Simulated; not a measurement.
# States layer by layer in Li/Ni(111)

The density of states of Li/Ni(111), projected onto the atoms of each layer (PBE, 6 × 6 k-points in the plane). Symbols along the top name the layers, the dashed line is the Fermi level. The brightest or darkest 1 % of values share one colour.

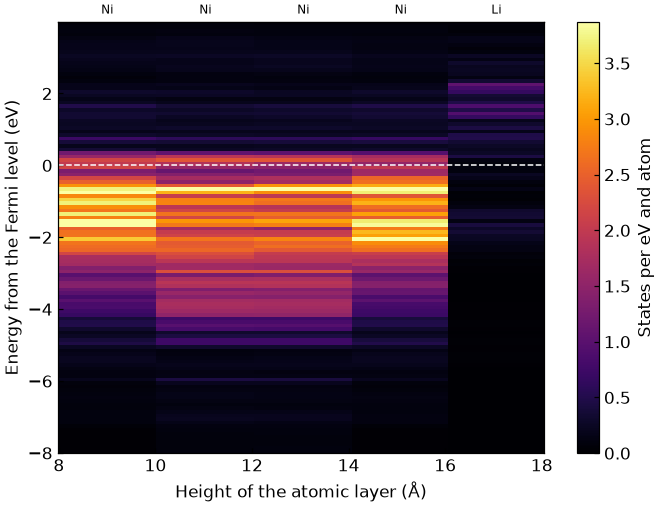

Within 1 eV of the Fermi level the Ni layers at 9.0 and 15.1 Å have the most states, 1.78 per eV and atom, and the Li layer at 17.1 Å (one atom a cell, where full layers have four) the fewest, 0.20. There is one Li atom to 21.5 Å² of surface. Li sits on the upper face alone, in fcc hollows; whether it would rather sit elsewhere isn't told here. The lower face is bare.

Unless a measurement is named, the values are calculated.

Run time: 80 s on 4 threads of AMD EPYC 9R45 (Zen 5), shared host (relaxation of atoms and DOS, PBE, spin-polarised, LiNi16, 17 atoms, k-mesh 6×6×1, cutoff 420 eV).
